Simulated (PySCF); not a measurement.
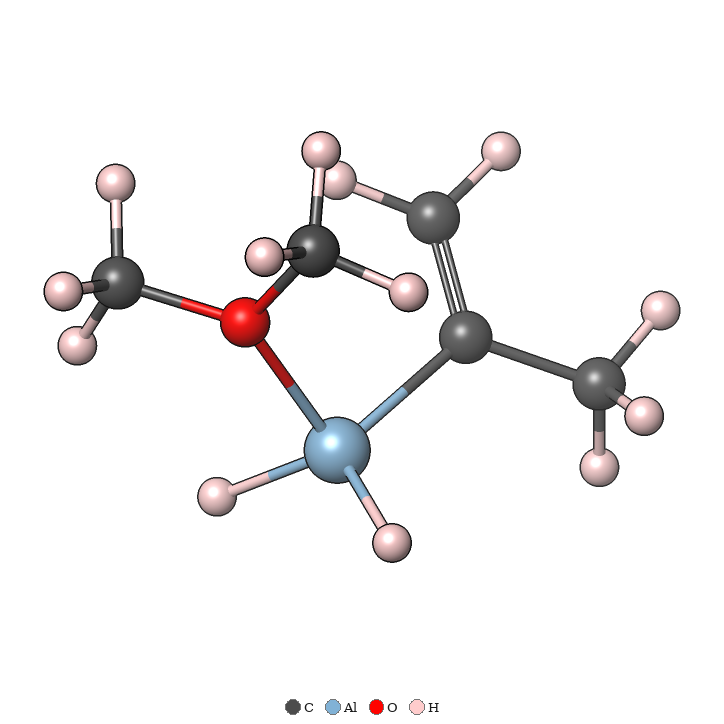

The picture shows a molecular structure as a ball-and-stick model.

The geometry was computed by an optimisation with PBE0-D3(BJ)/def2-SVP. No frequency run is at hand to confirm it as a minimum.

Describe the molecule.

The molecule is C₅H₁₃AlO. SMILES: `C=[C](C)[AlH2-][O+](C)C`. Among its groups: alkene. The point group is C1. Coordination: 2 C trigonal planar; 3 C tetrahedral; 1 Al tetrahedral; 1 O trigonal planar.

Timing: the PBE0-D3(BJ)/def2-SVP geometry optimisation behind this took 2.4 min of wall time on one thread of Arm Neoverse V1. Shared host.
